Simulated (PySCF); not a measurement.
# Spin–spin coupling calculation, with input and output: C₃H₉As

- system: C₃H₉As (trimethylarsine), SMILES C[As](C)C
- method: KT2/3-21G indirect spin-spin coupling, non-relativistic, gas phase (PySCF 2.14.0)

The geometry comes from this level: GFN2-xTB.

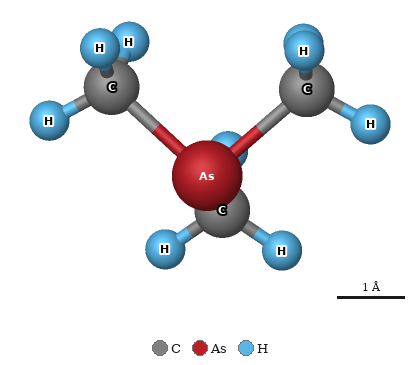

Figure 1. The structure (ball-and-stick view, seen at a tilt).

### Summary

```json
{"quantity": "outcome", "value": "converged"}
{"quantity": "total energy", "value": "−2355.193421 hartree"}
{"quantity": "HOMO", "value": "−5.16 eV"}
{"quantity": "LUMO", "value": "0.90 eV"}
{"quantity": "dipole moment", "value": "1.07 D"}
{"quantity": "hardware", "value": "1 CPU thread, shared host"}
{"quantity": "wall time", "value": "5.7 s"}
{"quantity": "peak memory", "value": "0.66 GiB"}
```

### Remarks

Settings chosen away from the usual ones: KT2/3-21G. Spin–orbit coupling is left out, which matters for the heavy atoms.

### Input
```
{"job": {"kind": "j", "xc": "KT2", "basis": "3-21G"}, "charge": 0, "multiplicity": 1}
C     -0.422206     1.618592     0.391158
As    -0.210283    -0.212410     1.099820
C      1.593809    -0.527645     0.360460
C     -1.204436    -1.123404    -0.343173
H     -0.163395     1.655877    -0.665914
H      0.221478     2.309738     0.933409
H     -1.451671     1.953097     0.510917
H      1.632931    -0.254037    -0.692873
H      1.864585    -1.577945     0.459450
H      2.331472     0.062590     0.902410
H     -0.862168    -0.786031    -1.320347
H     -1.064417    -2.201388    -0.276580
H     -2.270087    -0.916549    -0.255057
```

The first line tells a small driver script what to run in PySCF; the rest is the geometry in Å.

Run as:
```bash
OMP_NUM_THREADS=1 python <driver script> task.json out
```

### What the program printed
```
coarse grid: 45120 points
cycle   1  E = -2355.1193243190  dE = -2.078e+00  |g| = 5.127e-01  |ddm| = 3.244e+00
cycle   2  E = -2355.0617222842  dE =  5.760e-02  |g| = 6.816e-01  |ddm| = 1.392e+00
cycle   3  E = -2355.1920230935  dE = -1.303e-01  |g| = 6.166e-02  |ddm| = 8.268e-01
cycle   4  E = -2355.1933988534  dE = -1.376e-03  |g| = 1.311e-02  |ddm| = 1.344e-01
cycle   5  E = -2355.1934695938  dE = -7.074e-05  |g| = 9.566e-04  |ddm| = 2.355e-02
cycle   6  E = -2355.1934699457  dE = -3.518e-07  |g| = 2.002e-04  |ddm| = 2.406e-03
final grid: 95048 points
cycle   7  E = -2355.1934211971  dE = -5.673e-08  |g| = 2.019e-04  |ddm| = 1.468e-03
cycle   8  E = -2355.1934211960  dE =  1.169e-09  |g| = 2.290e-04  |ddm| = 6.214e-04
cycle   9  E = -2355.1934212101  dE = -1.412e-08  |g| = 4.095e-05  |ddm| = 2.879e-04
cycle  10  E = -2355.1934212107  dE = -5.984e-10  |g| = 3.377e-06  |ddm| = 7.483e-05
```

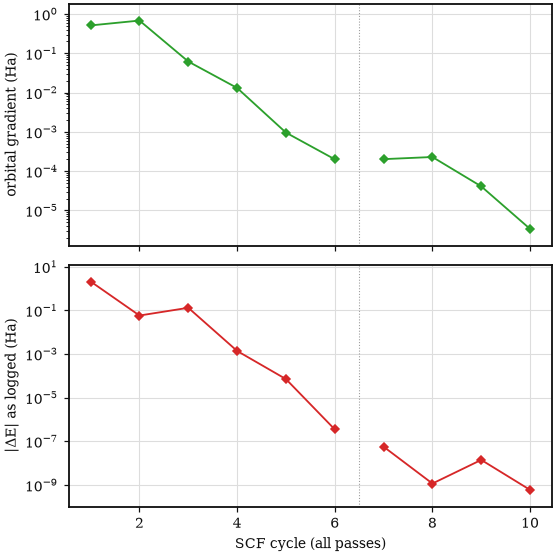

Figure 2. Convergence of the self-consistent field: orbital gradient and size of the energy change against the SCF cycle. The dotted line marks the change from a coarse to the final integration grid. The first 6 cycles use a coarse grid, the final grid takes over at cycle 7, and the field converges after 10 cycles in all.

```
converged SCF energy = -2355.1934212107

Indirect spin-spin couplings (Hz)
  i      j    bonds     total        FC       PSO       DSO        SD
  0 C    2 C    2     -0.762    -0.683    -0.062    -0.016         -
  0 C    3 C    2     -0.756    -0.677    -0.062    -0.016         -
  0 C    4 H    1     98.590    96.344     1.145     1.101         -
  0 C    5 H    1     99.227    96.999     1.160     1.068         -
  0 C    6 H    1     99.242    97.015     1.160     1.067         -
  0 C    7 H    3      3.112     2.980    -0.025     0.157         -
  0 C    8 H    3      6.398     6.853     0.111    -0.566         -
  0 C    9 H    3      0.121     0.119     0.012    -0.010         -
  0 C   10 H    3      3.108     2.976    -0.025     0.157         -
  0 C   11 H    3      6.402     6.857     0.111    -0.566         -
  0 C   12 H    3      0.126     0.124     0.012    -0.010         -
  2 C    3 C    2     -0.764    -0.686    -0.062    -0.017         -
  2 C    4 H    3      3.109     2.977    -0.025     0.156         -
  2 C    5 H    3      0.123     0.122     0.012    -0.010         -
  2 C    6 H    3      6.408     6.863     0.111    -0.566         -
  2 C    7 H    1     98.605    96.360     1.144     1.100         -
  2 C    8 H    1     99.266    97.039     1.159     1.067         -
  2 C    9 H    1     99.222    96.995     1.160     1.067         -
  2 C   10 H    3      3.088     2.958    -0.025     0.155         -
  2 C   11 H    3      0.129     0.128     0.012    -0.010         -
  2 C   12 H    3      6.402     6.858     0.111    -0.567         -
  3 C    4 H    3      3.096     2.965    -0.025     0.156         -
  3 C    5 H    3      6.413     6.868     0.111    -0.566         -
  3 C    6 H    3      0.131     0.128     0.012    -0.009         -
  3 C    7 H    3      3.082     2.952    -0.024     0.154         -
  3 C    8 H    3      0.133     0.131     0.012    -0.010         -
  3 C    9 H    3      6.407     6.862     0.111    -0.567         -
  3 C   10 H    1     98.611    96.366     1.144     1.101         -
  3 C   11 H    1     99.246    97.020     1.160     1.067         -
  3 C   12 H    1     99.228    97.001     1.160     1.067         -
  4 H    5 H    2    -12.904   -12.332     1.044    -1.616         -
  4 H    6 H    2    -12.913   -12.341     1.043    -1.615         -
  4 H    7 H    4      1.094    -0.393    -0.609     2.096         -
  4 H    8 H    4     -1.528    -0.595     0.394    -1.328         -
  4 H    9 H    4     -0.338    -0.282     0.055    -0.110         -
  4 H   10 H    4      1.097    -0.389    -0.608     2.094         -
  4 H   11 H    4     -1.527    -0.593     0.395    -1.329         -
  4 H   12 H    4     -0.337    -0.281     0.055    -0.111         -
  5 H    6 H    2    -14.410   -13.849     1.085    -1.646         -
  5 H    7 H    4     -0.334    -0.282     0.053    -0.105         -
  5 H    8 H    4     -1.789    -0.554     0.453    -1.688         -
  5 H    9 H    4      0.489    -0.171    -0.271     0.931         -
  5 H   10 H    4     -1.528    -0.593     0.395    -1.330         -
  5 H   12 H    4     -1.788    -0.553     0.453    -1.688         -
  6 H    7 H    4     -1.528    -0.595     0.395    -1.328         -
  6 H    9 H    4     -1.791    -0.555     0.453    -1.689         -
  6 H   10 H    4     -0.333    -0.282     0.053    -0.104         -
  6 H   11 H    4     -1.786    -0.552     0.453    -1.687         -
  6 H   12 H    4      0.492    -0.172    -0.271     0.935         -
  7 H    8 H    2    -12.900   -12.326     1.044    -1.618         -
  7 H    9 H    2    -12.915   -12.344     1.043    -1.614         -
  7 H   10 H    4      1.094    -0.385    -0.605     2.084         -
  7 H   11 H    4     -0.337    -0.280     0.055    -0.112         -
  7 H   12 H    4     -1.532    -0.595     0.395    -1.332         -
  8 H    9 H    2    -14.407   -13.846     1.085    -1.646         -
  8 H   10 H    4     -0.335    -0.281     0.054    -0.109         -
  8 H   11 H    4      0.489    -0.172    -0.270     0.931         -
  8 H   12 H    4     -1.788    -0.553     0.452    -1.688         -
  9 H   10 H    4     -1.532    -0.596     0.395    -1.332         -
  9 H   11 H    4     -1.789    -0.554     0.452    -1.688         -
 10 H   11 H    2    -12.909   -12.335     1.044    -1.617         -
 10 H   12 H    2    -12.903   -12.330     1.044    -1.617         -
 11 H   12 H    2    -14.415   -13.854     1.085    -1.645         -
```

Hardware used: one thread of Arm Neoverse V1. The machine was shared with other jobs.
